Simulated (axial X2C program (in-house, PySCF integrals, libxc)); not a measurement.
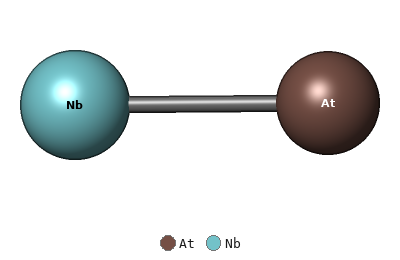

Figure 1. The molecule at the reference distance of 2.975 Å.

Relativistic diatomic calculation, with input and output: AtNb⁻

AtNb⁻, single determinant with Ω = 5/2. Computed at this level: HF, two-component X2C with atomic mean-field Coulomb and Gaunt terms, At dyall-av2z, Nb dyall-av2z (cores contracted) (axial X2C program (in-house, PySCF integrals, libxc)).

### Output
```
two-component X2C + atomic mean field  HF
basis functions 232  fitting functions 1370  grid points 5808
iter        total energy     max residual
   1     -26694.201203908     9.03e-01
   2     -26694.249320485     9.20e-03
   3     -26694.252001316     4.32e-03
   4     -26694.252746617     2.38e-03
   5     -26694.253194832     1.82e-03
   6     -26694.253530635     1.10e-03
   7     -26694.253687023     5.49e-04
   8     -26694.253740716     3.20e-04
   9     -26694.253768167     1.78e-04
  10     -26694.253774071     1.04e-04
  11     -26694.253775562     4.76e-05
  12     -26694.253775934     1.22e-05
  13     -26694.253775988     8.38e-06
  14     -26694.253776003     6.70e-06
  15     -26694.253776015     4.57e-06
  16     -26694.253776022     2.31e-06
  17     -26694.253776024     8.09e-07
converged
one-electron -37737.06588670  Coulomb 10980.56786159  exact exchange -532.93528340  xc functional 0.00000000  nuclear repulsion 619.89330422  atomic mean-field constant -24.71377174
```

### The points of the curve

```tsv
R (Å)	E (hartree)	dipole (D; origin at the first atom, positive when the second is positive)	highest filled (eV)	lowest empty (eV)
2.707	−26694.237668	−8.70	−1.67	2.46
2.796	−26694.245442	−8.69	−1.70	2.45
2.886	−26694.250586	−8.64	−1.73	2.45
2.975	−26694.253776	−8.54	−1.78	2.44
3.079	−26694.255699	−8.39	−1.84	2.43
3.183	−26694.256258	−8.21	−1.91	2.42
3.317	−26694.255661	−7.93	−2.01	2.41
3.481	−26694.253755	−7.54	−2.13	2.40
```

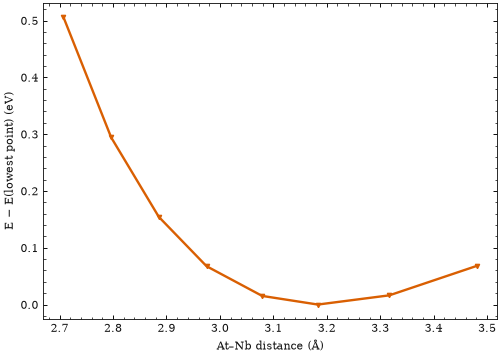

Figure 2. Energy at 8 bond lengths, for one set of occupations held fixed; the line joins the points. A polynomial of degree 6 through 8 points gives rₑ = 3.187 Å, ωₑ = 97.82 cm⁻¹, ωₑxₑ = 0.41 cm⁻¹ and Bₑ = 0.02577 cm⁻¹. The minimum lies 0.87 eV below At⁻ + Nb, each computed as one determinant at the same level.

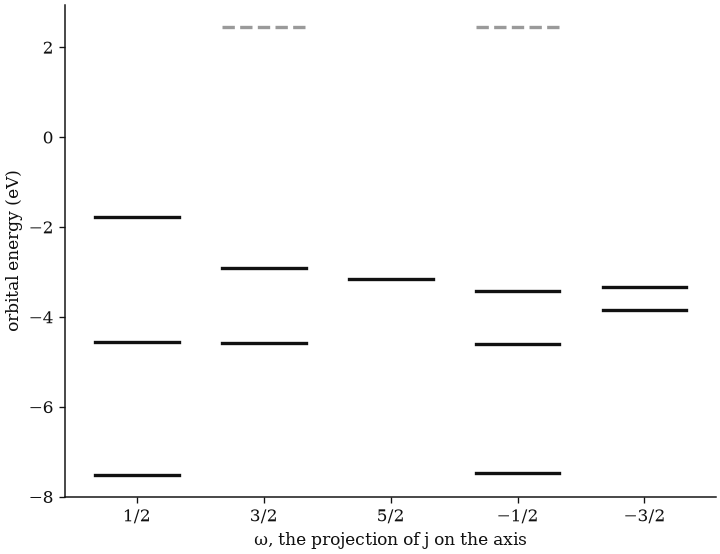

Figure 3. Orbital energies near the frontier at 2.98 Å, filled (solid) and empty (dashed). The highest filled spinor (1/2; 63 % Nb s, 23 % Nb p) lies at −1.78 eV, the lowest empty one (−1/2; 99 % Nb p) at 2.44 eV.

### Input
```
{"zs": [85, 41], "q": -1, "bas": ["dyall-av2z", "dyall-av2z"], "levels": ["PBE0", "HF", "TPSSh", "BLYP"], "cc": false, "r0": 2.94, "npts": 10, "nst": 2, "ntry": 6}
```

The line is the task of a batch: nuclear charges, charge, bases, the levels to run, a first guess of the distance and further settings. This report covers HF with spin-orbit coupling. The log is that of the reference distance 2.975 Å.

Launched within a batch (the task file carries these settings):
```bash
python <driver script> task.json out
```

### Results in brief

```
                 quantity                                                                 value
                  outcome                                                             converged
           bond length rₑ                                                               3.187 Å
                       ωₑ                                                            97.82 cm⁻¹
    energy at the minimum                                                  −26694.25626 hartree
depth below the fragments                                                               0.87 eV
                 hardware  1 thread of Arm Neoverse N1, 98 GiB of memory available, shared host
                wall time                                                                  26 s
```

### Remarks

Hartree–Fock lacks correlation, so it usually binds too weakly. To bear in mind: 8 of the 10 points asked for were kept.
